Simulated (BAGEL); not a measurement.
# C2H4FNO (SMILES C/N=C(/O)F) at HF/6-31G(d) (density fitting with qzvpp-jkfit, spherical functions)

What is the vertical ionisation energy of C2H4FNO at HF/6-31G* (density fitting with qzvpp-jkfit, spherical functions)? 

Program for the calculation: BAGEL 1.2.2.

2 further runs of the same task are left out: 2 set aside as unsound or not needed.

## Step 1: The structure to begin with

C2H4FNO has 9 atoms, charge 0, and is taken as a singlet. As SMILES, `C/N=C(/O)F`. The shape is that of a PBE0-D4/def2-TZVP optimisation. This is one conformer, not always the lowest.

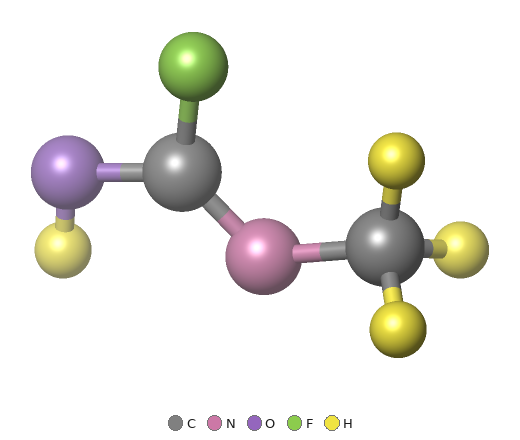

Viewed from a chosen angle; carbon grey, nitrogen pink, oxygen purple, fluorine green, hydrogen yellow.

## Step 2: The energy at HF/6-31G(d) (density fitting with qzvpp-jkfit, spherical functions)

Contents of calc.json:

```json
{ "bagel": [

{
  "title": "molecule",
  "basis": "6-31gs.json",
  "df_basis": "qzvpp-jkfit",
  "angstrom": "true",
  "geometry": [
    { "atom": "C", "xyz": [       1.128200,       0.409700,       0.602900 ] },
    { "atom": "N", "xyz": [       0.237000,      -0.519200,      -0.045400 ] },
    { "atom": "C", "xyz": [      -0.887500,      -0.159600,      -0.437800 ] },
    { "atom": "O", "xyz": [      -1.775900,      -0.939200,      -1.043000 ] },
    { "atom": "F", "xyz": [      -1.406500,       1.057900,      -0.326400 ] },
    { "atom": "H", "xyz": [       2.061600,       0.464500,       0.037400 ] },
    { "atom": "H", "xyz": [       1.378300,       0.031500,       1.597100 ] },
    { "atom": "H", "xyz": [       0.721900,       1.420000,       0.705400 ] },
    { "atom": "H", "xyz": [      -1.368600,      -1.811800,      -1.107200 ] }
  ]
},

{ "title": "hf" },

{ "title": "print", "file": "orbitals.molden", "orbitals": "true" }

]}
```

The basis set 6-31G* is read from a file made from the Basis Set Exchange's data (not shown).

On the command line:

```console
BAGEL_NUM_THREADS=1 BAGEL calc.json > calc.out
```

What it wrote:

```text
* using 1 threads per process

  ===============================================================
  ===============================================================

  *** Geometry ***

  { "atom" : "C", "xyz" : [      2.131989,      0.774221,      1.139316 ] },
  { "atom" : "N", "xyz" : [      0.447865,     -0.981146,     -0.085794 ] },
  { "atom" : "C", "xyz" : [     -1.677132,     -0.301600,     -0.827322 ] },
  { "atom" : "O", "xyz" : [     -3.355965,     -1.774831,     -1.970984 ] },
  { "atom" : "F", "xyz" : [     -2.657900,      1.999141,     -0.616807 ] },
  { "atom" : "H", "xyz" : [      3.895859,      0.877778,      0.070676 ] },
  { "atom" : "H", "xyz" : [      2.604610,      0.059526,      3.018082 ] },
  { "atom" : "H", "xyz" : [      1.364193,      2.683411,      1.333013 ] },
  { "atom" : "H", "xyz" : [     -2.586279,     -3.423806,     -2.092305 ] },

  Number of auxiliary basis functions:      453

  Since a DF basis is specified, we compute 2- and 3-index integrals:
    o Being stored without compression. Storage requirement is 0.022 GB

  Number of basis functions:       78
  Number of electrons      :       40

    * METHOD: MOLECULE                             0.32

  *** RHF ***

  === Nuclear Repulsion ===
   181.1654126322

      * DIIS with orbital gradients will be used.

  === RHF iteration (6-31gs.json) ===
      0       -306.55886350          0.02317366           0.06
      1       -306.72702188          0.01427834           0.06
      2       -306.79502057          0.00175643           0.06
      3       -306.79699841          0.00068957           0.06
      4       -306.79724482          0.00019869           0.06
      5       -306.79729502          0.00011633           0.06
      6       -306.79730639          0.00004139           0.06
      7       -306.79730878          0.00001093           0.08
      8       -306.79730887          0.00000462           0.06
      9       -306.79730888          0.00000173           0.06
     10       -306.79730888          0.00000059           0.06
     11       -306.79730888          0.00000019           0.06
     12       -306.79730888          0.00000009           0.06
     13       -306.79730888          0.00000003           0.06
     14       -306.79730888          0.00000001           0.06
    * SCF iteration converged.

    * Permanent dipole moment:
           (   -0.310442,     0.227306,    -0.072586) a.u.

    * METHOD: HF                                   1.10

    * METHOD: PRINT                                0.02

  ===============================================================
```

It took 1.8 s on 1 thread of Intel Xeon Platinum 8259CL at 2.50GHz (Skylake/Cascade Lake), shared host; peak memory 0.1 GiB.

## Step 3: The doublet cation at the same level

Contents of job.json:

```json
{ "bagel" : [

{
  "title" : "molecule",
  "basis" : "6-31gs.json",
  "df_basis" : "qzvpp-jkfit",
  "angstrom" : "true",
  "geometry" : [
    { "atom" : "C", "xyz" : [    1.128200,    0.409700,    0.602900 ] },
    { "atom" : "N", "xyz" : [    0.237000,   -0.519200,   -0.045400 ] },
    { "atom" : "C", "xyz" : [   -0.887500,   -0.159600,   -0.437800 ] },
    { "atom" : "O", "xyz" : [   -1.775900,   -0.939200,   -1.043000 ] },
    { "atom" : "F", "xyz" : [   -1.406500,    1.057900,   -0.326400 ] },
    { "atom" : "H", "xyz" : [    2.061600,    0.464500,    0.037400 ] },
    { "atom" : "H", "xyz" : [    1.378300,    0.031500,    1.597100 ] },
    { "atom" : "H", "xyz" : [    0.721900,    1.420000,    0.705400 ] },
    { "atom" : "H", "xyz" : [   -1.368600,   -1.811800,   -1.107200 ] }
  ]
},
{ "title" : "uhf", "charge" : 1, "nopen" : 1 },
{ "title" : "print", "file" : "orbitals.molden", "orbitals" : "true" }

]}
```

The basis set 6-31G* is read from a file made from the Basis Set Exchange's data (not shown).

On the command line:

```console
BAGEL_NUM_THREADS=1 BAGEL job.json > job.out
```

What it wrote:

```text
* using 1 threads per process

  ===============================================================
  ===============================================================

  *** Geometry ***

  { "atom" : "C", "xyz" : [      2.131989,      0.774221,      1.139316 ] },
  { "atom" : "N", "xyz" : [      0.447865,     -0.981146,     -0.085794 ] },
  { "atom" : "C", "xyz" : [     -1.677132,     -0.301600,     -0.827322 ] },
  { "atom" : "O", "xyz" : [     -3.355965,     -1.774831,     -1.970984 ] },
  { "atom" : "F", "xyz" : [     -2.657900,      1.999141,     -0.616807 ] },
  { "atom" : "H", "xyz" : [      3.895859,      0.877778,      0.070676 ] },
  { "atom" : "H", "xyz" : [      2.604610,      0.059526,      3.018082 ] },
  { "atom" : "H", "xyz" : [      1.364193,      2.683411,      1.333013 ] },
  { "atom" : "H", "xyz" : [     -2.586279,     -3.423806,     -2.092305 ] },

  Number of auxiliary basis functions:      453

  Since a DF basis is specified, we compute 2- and 3-index integrals:
    o Being stored without compression. Storage requirement is 0.022 GB

  Number of basis functions:       78
  Number of electrons      :       40

    * METHOD: MOLECULE                             0.32

  *** Open-shell HF ***

  === Nuclear Repulsion ===
   181.1654126322

      * DIIS with orbital gradients will be used.

  === UHF iteration (6-31gs.json) ===
      0       -306.21325077          0.04488347           0.12
      1       -306.36975934          0.02807237           0.13
      2       -306.41598156          0.01826945           0.14
      3       -306.44607890          0.00230395           0.13
      4       -306.44889036          0.00138101           0.12
      5       -306.45003177          0.00058827           0.13
      6       -306.45035821          0.00017558           0.12
      7       -306.45039206          0.00013406           0.12
      8       -306.45040712          0.00008372           0.14
      9       -306.45042650          0.00005549           0.12
     10       -306.45043430          0.00003116           0.13
     11       -306.45043721          0.00002278           0.15
     12       -306.45043915          0.00001126           0.12
     13       -306.45043944          0.00000426           0.14
     14       -306.45043947          0.00000196           0.13
     15       -306.45043947          0.00000099           0.13
     16       -306.45043947          0.00000039           0.12
     17       -306.45043947          0.00000020           0.12
     18       -306.45043947          0.00000011           0.12
     19       -306.45043947          0.00000009           0.13
     20       -306.45043947          0.00000008           0.12
     21       -306.45043947          0.00000008           0.12
     22       -306.45043947          0.00000008           0.13
     23       -306.45043947          0.00000007           0.13
     24       -306.45043947          0.00000007           0.15
     25       -306.45043947          0.00000007           0.14
     26       -306.45043947          0.00000006           0.12
     27       -306.45043947          0.00000004           0.12
     28       -306.45043947          0.00000002           0.12
     29       -306.45043947          0.00000001           0.12
     30       -306.45043947          0.00000001           0.12
    * SCF iteration converged.

    * S^2 (UHF) is 0.7736

    * Permanent dipole moment:
           (   -0.855350,     0.706461,    -0.177729) a.u.

    * METHOD: UHF                                  4.15

    * METHOD: PRINT                                0.01

  ===============================================================
```

It took 4.8 s on 1 thread of Intel Xeon Platinum 8259CL at 2.50GHz (Skylake/Cascade Lake), shared host; peak memory 0.099 GiB.

## Step 4: Outcome

At HF/6-31G* (density fitting with qzvpp-jkfit, spherical functions):

| quantity | value |
| --- | --- |
| singlet C2H4FNO: total energy | -306.79731 Eh |
| singlet C2H4FNO: dipole moment | 1.00 D |
| singlet C2H4FNO: HOMO energy | -10.96 eV |
| singlet C2H4FNO: LUMO energy | 5.91 eV |
| singlet C2H4FNO: HOMO–LUMO gap | 16.87 eV |
| doublet cation: total energy | -306.45044 Eh |
| doublet cation: ⟨S²⟩ | 0.774 |
| vertical ionisation energy (to the doublet cation) | 9.439 eV |

In words: Removing an electron at fixed nuclei costs 9.44 eV (218 kcal/mol). The negative HOMO energy of the first species, 10.96 eV, lies 1.53 eV above that difference.
